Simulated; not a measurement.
# ZrSe2/ZrSe2 (1T multilayer): the gap up the ladder of methods, part 2 of 2

Wanted: a ladder of band gaps for ZrSe2/ZrSe2 (1T multilayer), from density functionals to G0W0.

Density functionals, hybrids and G0W0, plane waves, PAW. Known limits of the many-body steps: finite bands, screening cutoff and k mesh; no spin-orbit coupling in G0W0; screening cutoff under 40 eV in some runs.

So far. Step 4 (HSE06 on the 6×6×1 mesh): Over mesh and listed points the gap is 0.883 eV, from k = Γ to k = (0.500, 0.000, 0.000). The least direct gap found is 1.774 eV, at k = Γ. HSE06 against LDA: 0.883 − 0.169 = +0.714 eV. The runs also differ in occupations, so how much of this comes from the functional alone is not known. The program's warnings for this run: xc potential rough in thin density.

In doubt: masses and optical values from hybrid runs of this build are listed as unsure (step 6), which bears on the screening that GW takes from such a start.

## Step 6: G0W0@HSE06, 6×6×1 mesh, 273 empty bands, screening to 39 eV

This step: G0W0 on HSE06, plane waves, PAW.

Contents of input.yaml:

```yaml
crystal:
  lattice:
    - [3.7124920231, 0.0, 0.0]
    - [-1.8562460115, 3.2151124033, 0.0]
    - [0.0, 0.0, 41.4]
  atoms:
    - { symbol: Zr, position: [0.0, 0.0, 0.4281324749] }
    - { symbol: Se, position: [0.3333333333, 0.6666666667, 0.4661134961] }
    - { symbol: Se, position: [0.6666666667, 0.3333333333, 0.3903370596] }
    - { symbol: Zr, position: [0.0, 0.0, 0.5718675251] }
    - { symbol: Se, position: [0.3333333333, 0.6666666667, 0.6096629404] }
    - { symbol: Se, position: [0.6666666667, 0.3333333333, 0.5338865039] }
  periodic: [true, true, false]
kpoints:
  mp_grid: { grid: [6, 6, 1] }
hamiltonian:
  xc: hse06
scf:
  occupations: { method: fixed }
gw:
  n_empty_bands: 273
  ecut_chi: 39
  qp_bands: [v2, c2]
  qp_kpoints: band_edges
  screening: { model: contour_deformation }
```

The run is started by

```console
$ dft run input.yaml --threads 4 --pin off --max-ram 17510MiB --backend cpu --events-out ev --progress --plain --runs-dir out
```

Numbers of over 12 decimals in the logs are rounded to 6 here.

The log of the run:

```text
[...]
Crystal: 6 atoms, lattice volume = 494.154 Å³
Basis set: ecut = 420 eV, 9715 PW (Γ)
Bands: 53, of which v1, the nominal top of the filled ones, is band 44 counted from 1 (43 counted from 0)
Symmetry: 12 space group operations
[...]
k-points: 7 of 36
[...]
SCF iter   1: F=—  HF=-30251.897922 eV  |F-HF|=—  |Δ(HF+E_count)|=         —  Δρ=1.09e-3  dr2=3.93e-2  ethr=1.77e-3  ⟨swp⟩=7.7  Hψ=1582  notcnv=0
[...]
1    45     -4.2537    -9.9616    -4.0520   -14.5811  0.7502    -3.6760    -3.6863  root
     1    46     -4.2464   -10.0451    -4.0138   -14.6378  0.7513    -3.6569    -3.6675  root
[...]
3    43     -7.3918   -17.2253     2.0723   -15.3916  0.7500    -7.1549    -7.1532  root
     3    44     -7.1508   -17.6457     2.0718   -15.8275  0.7573    -6.8987    -6.8972  root
     3    45     -5.0742    -9.7338    -3.6043   -13.8682  0.7591    -4.5363    -4.5441  root
     3    46     -4.9472    -9.9861    -3.5695   -14.1137  0.7584    -4.3801    -4.3891  root
[key lines of the parts left out:]
Free energy (F): -30263.167430 eV
Fermi energy:    -5.956846 eV
```

Run time: 12 min. Hardware: 4 threads of Arm Neoverse V1, shared host; peak memory 9.9 GiB.

This step gave:

```yaml
bands_summed: 317
plane_waves_in_the_screening_matrix: 241
g0w0_gap_over_the_corrected_points: 1.101 eV
k_of_the_valence_top: 0, 0, 0
k_of_the_conduction_bottom: 0, -0.5, 0
starting_gap_on_the_mesh: 0.8827 eV
z_at_the_valence_top: 0.7677
z_at_the_conduction_bottom: 0.7591
least_direct_g0w0_gap_over_the_corrected_points: 2.070 eV
```

Over 4 of 7 irreducible mesh points the G0W0 gap is 1.101 eV, from k = Γ to k = (0.000, -0.500, 0.000). The HSE06 gap of this run on the mesh is 0.883 eV. The two states that bound the G0W0 gap lie that far apart at the start, so the correction of the gap is 1.101 − 0.883 = +0.218 eV. G0W0@HSE06 against G0W0@LDA with 632 bands: 1.101 − 0.773 = +0.328 eV. The runs also differ in empty bands (588 and 273) and screening cutoff (eV) (65.0 and 39), so how much of this comes from the start alone is not known.

## Step 7: Gap and time by level

Each gap is the least one over the points named; times are wall times on shared hosts, not benchmarks. A G0W0 time includes the run's own self-consistent start. Runs with listed points see these and the mesh alone, so an edge that moves elsewhere is missed. Rows marked * are further runs, not shown as steps, whose inputs differ from the G0W0 step on the same start in the columns given; solver thresholds can differ too. Symmetry makes (0.500, 0.000, 0.000) and (0.000, -0.500, 0.000) one point.

```tsv
level	mesh	files, cutoff	bands summed, screening	points	gap (eV)	valence top	conduction bottom	least direct gap (eV)	time
LDA	6×6×1	soft_2 PAW, 420 eV	-	mesh and path	0.169	Γ	(0.500, 0.000, 0.000)	0.954	7.8 s
LDA+SOC	6×6×1	soft_2 PAW, 420 eV	-	mesh and listed points	0.016	Γ	(0.500, 0.000, 0.000)	0.798	42 s
HSE06	6×6×1	soft_2 PAW, 420 eV	-	mesh and listed points	0.883	Γ	(0.500, 0.000, 0.000)	1.774	2.8 min
G0W0@LDA*	6×6×1	soft_2 PAW, 420 eV	286, 36 eV	4 of 7 irreducible mesh points	0.682	Γ	(0.000, -0.500, 0.000)	1.613	1.8 min
G0W0@LDA	6×6×1	soft_2 PAW, 420 eV	632, 65 eV	4 of 7 irreducible mesh points	0.773	Γ	(0.000, -0.500, 0.000)	1.695	7.9 min
G0W0@HSE06	6×6×1	soft_2 PAW, 420 eV	317, 39 eV	4 of 7 irreducible mesh points	1.101	Γ	(0.000, -0.500, 0.000)	2.070	12 min
```

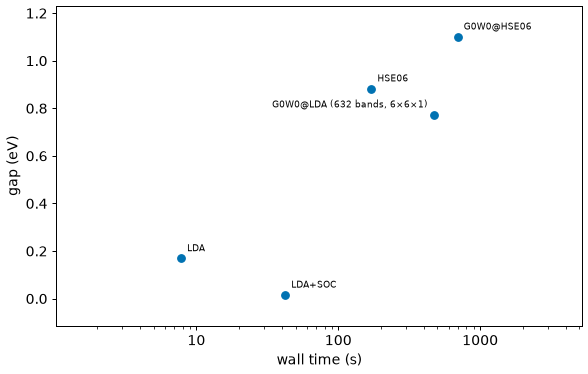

Gap against wall time for the runs shown as steps.

## Step 8: Outcome

| Quantity | Value |
| --- | --- |
| LDA, over mesh and path | 0.169 eV |
| LDA+SOC, over mesh and listed points | 0.016 eV |
| HSE06, over mesh and listed points | 0.883 eV |
| G0W0@LDA (632 bands, 6×6×1), over 4 of 7 irreducible mesh points | 0.773 eV |
| G0W0@HSE06, over 4 of 7 irreducible mesh points | 1.101 eV |
| known limits | finite bands, screening cutoff and k mesh; no spin-orbit coupling in G0W0; screening cutoff under 40 eV in some runs |

The rows run from 0.016 eV (LDA+SOC) to 1.101 eV (G0W0@HSE06). They differ in bands and screening cutoff of G0W0 and the points over which the gap was sought as well as in level, so only pairs that share these are like for like. LDA+SOC against LDA: 0.016 − 0.169 = −0.153 eV, with the same mesh, set of files (read in its fully relativistic form for the spin-orbit run) and cutoff, and both edges at the same k points. The spin-orbit run sees mesh and listed points alone, so its gap is an upper bound: the coupling can move an edge off these points, and the change over the zone, its sign included where it is small, is not known. The order of the bands was not checked, so with a gap cut this far they may have crossed. G0W0@LDA (632 bands, 6×6×1) moves the gap of its own start on the mesh by 0.773 − 0.168 = +0.605 eV, between the same two levels. Both edges that LDA shows over mesh and path lie at k points where levels were corrected. Levels at other points were not corrected, so a lower G0W0 gap elsewhere in the zone is not ruled out. G0W0@HSE06 moves the gap of its own start on the mesh by 1.101 − 0.883 = +0.218 eV, between the same two levels. Both edges that HSE06 shows over mesh and listed points lie at k points where levels were corrected. Levels at other points were not corrected, so a lower G0W0 gap elsewhere in the zone is not ruled out. What spin-orbit coupling does to the G0W0 levels was not computed, so no sum with the G0W0 gap is formed. For G0W0@LDA: from 286 bands and 36 eV to 632 bands and 65 eV the gap moves by 0.773 − 0.682 = +0.091 eV; bands and screening cutoff rise together, so their parts are not told apart. Two runs can't test a law of convergence, so the limit is not known. The other G0W0 rows are shown at one basis each (317 bands), so their distance from the limit is not known here. The G0W0 runs are scalar-relativistic. No pair of G0W0 runs that differ in the mesh alone is shown (6×6×1 is a supercell whose nearest images lie 22 Å apart), so the error from the mesh is not known here. G0W0 is shown with one set of atomic data (soft_2 PAW), so the error from the files is not known here. A screening cutoff under 40 eV is crude: G0W0@HSE06 with 317 bands at 39 eV and G0W0@LDA with 286 bands at 36 eV.

[Paths, hosts, dates, memory and timing lines, banners, echoed tables and standing remarks are left out of the program output.]

[Logs are printed without paths, hosts, clocks, repeated set-up lines and the standing remarks that a program may print on its own settings, such as how far it seeks lower states.]

[Runs of the session that timed out or met a known fault of the program may be left out.]

[Cells called generated may have been cut or substituted from an entry of the Crystallography Open Database or the Materials Project.]

[Hosts, paths, dates, database ids (printed as entryN), source tags and the programs' standing remarks are cut or masked in the printed files.]
